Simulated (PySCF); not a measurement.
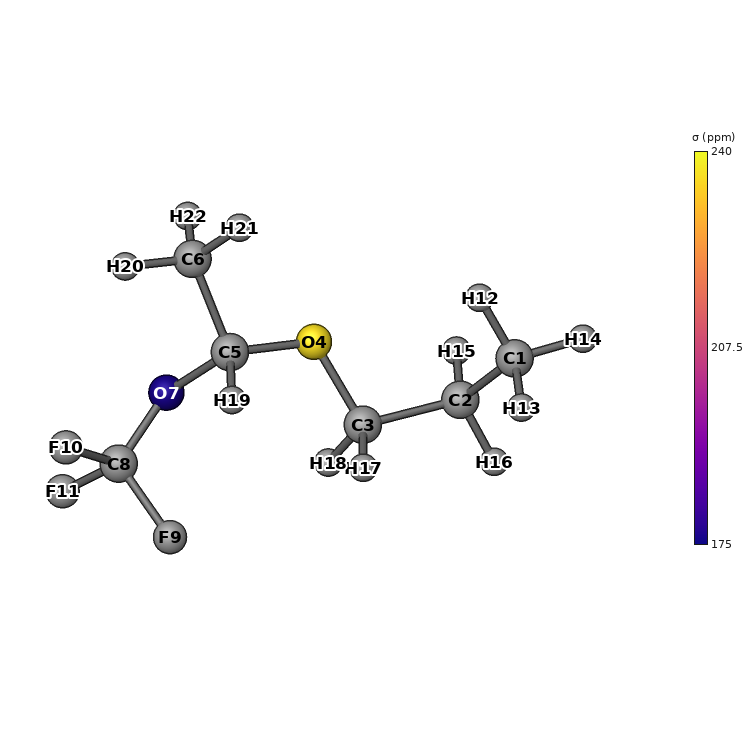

Atoms are coloured by their isotropic NMR shieldings (O only, the others grey). Computed geometry: GFN2-xTB optimisation. No frequency run is at hand to confirm it as a minimum. Method: GIAO PBE0/pcSseg-1 NMR shielding, non-relativistic, gas phase (PySCF 2.14.0).

List the isotropic NMR shieldings of the O atoms.

| atom | σ (ppm) |
| --- | --- |
| O4 | 236.0 |
| O7 | 176.3 |

The PBE0/pcSseg-1 NMR shielding run behind this (22 atoms in its input) needed 46 s on one thread (processor not recorded).
